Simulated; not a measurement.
**Zn3N: candidate structures**

Aim: relax 2 candidate structures of Zn3N by the same steps and rank them by energy.

Method: DFT PBE, scalar-relativistic, plane waves, PAW.

4 further runs of the same task are left out: 4 set aside as unsound or not needed.

### 1 The system as given

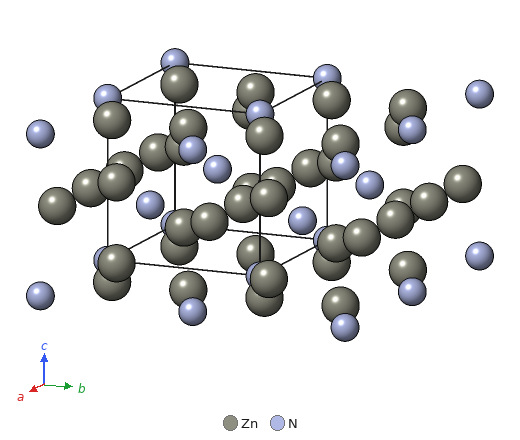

Start, viewed slightly off an axis; zinc grey, nitrogen light blue. 2×2×1 cells are drawn. Atoms on the faces are drawn again on the opposite ones.

Coordinates:

```cif
data_structure
_symmetry_space_group_name_H-M 'P 1'
_symmetry_Int_Tables_number 1
_cell_length_a 4.6743
_cell_length_b 4.6743
_cell_length_c 4.6743
_cell_angle_alpha 90.000
_cell_angle_beta 90.000
_cell_angle_gamma 90.000
_cell_volume 102.13
loop_
_atom_site_label
_atom_site_type_symbol
_atom_site_fract_x
_atom_site_fract_y
_atom_site_fract_z
_atom_site_occupancy
Zn1 Zn 0.00000 0.50000 0.25000 1
Zn2 Zn 0.00000 0.50000 0.75000 1
Zn3 Zn 0.25000 0.00000 0.50000 1
Zn4 Zn 0.75000 0.00000 0.50000 1
Zn5 Zn 0.50000 0.75000 0.00000 1
Zn6 Zn 0.50000 0.25000 0.00000 1
N1 N 0.00000 0.00000 0.00000 1
N2 N 0.50000 0.50000 0.50000 1
```

This is candidate A: A15 type (Pm-3n, No. 223).

### 2 A first look at the start (candidate A)

input.yaml reads:

```yaml
crystal:
  lattice:
    - [4.6742964729, 0.0, 0.0]
    - [0.0, 4.6742964729, 0.0]
    - [0.0, 0.0, 4.6742964729]
  atoms:
    - { symbol: Zn, position: [0.0, 0.5, 0.25] }
    - { symbol: Zn, position: [0.0, 0.5, 0.75] }
    - { symbol: Zn, position: [0.25, 0.0, 0.5] }
    - { symbol: Zn, position: [0.75, 0.0, 0.5] }
    - { symbol: Zn, position: [0.5, 0.75, 0.0] }
    - { symbol: Zn, position: [0.5, 0.25, 0.0] }
    - { symbol: "N", position: [0.0, 0.0, 0.0] }
    - { symbol: "N", position: [0.5, 0.5, 0.5] }
basis:
  ecutwfc: 420
kpoints:
  mp_grid: { grid: [4, 4, 4] }
hamiltonian:
  xc: pbe
scf:
  occupations: { method: gaussian, width: 0.1 }
  lower_state_search: "off"
output:
  forces: true
  stress: true
  eigenvalues: true
```

Started as:

```
dft run input.yaml --threads 1 --pin off --max-ram 2560MiB --backend cpu --events-out ev --progress --plain --runs-dir out
```

Output, cut to the lines that bear on the results:

```text
Warning: RAYON_NUM_THREADS=1 ignored (pool sized by the plan → 1); use --threads N
[...]
Pseudopotentials: kind: paw
Pseudopotential: Zn, paw, valence charge 12, recommended cutoff 420 eV (normal), Zn.paw
Pseudopotential: N, paw, valence charge 5, recommended cutoff 420 eV (normal), N.paw
Functional definition: PBE
[...]
Crystal: 8 atoms, lattice volume = 102.129 Å³
Basis set: ecut = 420 eV, 2007 PW (Γ), exchange–correlation on 64×64×64 points (8 copies of the dense FFT grid, shifted against one another)
Bands: 50, of which v1, the nominal top of the filled ones, is band 41 counted from 1 (40 counted from 0)
Symmetry: 48 space group operations
Space group: Pm-3n (ITA 223), of the structure as read, at distance tolerance 4.7e-5 Å
[...]
Entropy (-TS):   -0.024061 eV (-3.008 meV/atom)
Fermi energy:    11.218020 eV
[...]
--- Forces (eV/Å), atoms counted from 1 ---
  atom   1  Zn    -0.00000000    -0.00000000    -0.00000000
  atom   2  Zn    -0.00000000     0.00000000    -0.00000000
  atom   3  Zn    -0.00000000    -0.00000000     0.00000000
  atom   4  Zn     0.00000000     0.00000000     0.00000000
  atom   5  Zn     0.00000000     0.00000000     0.00000000
  atom   6  Zn    -0.00000000    -0.00000000     0.00000000
  atom   7  N      0.00000000     0.00000000    -0.00000000
  atom   8  N      0.00000000    -0.00000000     0.00000000
[...]
--- Stress (GPa, compression-positive) ---
        3.201465       0.000000       0.000000
       -0.000000       3.201465       0.000000
        0.000000       0.000000       3.201465
  P = ⅓ Tr σ = 3.2015 GPa (32.015 kbar)
--- Band table (eV; the first three rows and the last of 10) ---
[...]
```

Run time: 3.1 s. Hardware: 1 thread of Arm Neoverse V2, shared host; peak memory 0.35 GiB.

From the probe: pressure 3.2 GPa, largest force 0.00 eV/Å, gap on this mesh none (metal). By this gap the next run takes a mesh of 8×8×8.

(Part 1 of 4 ends here.)
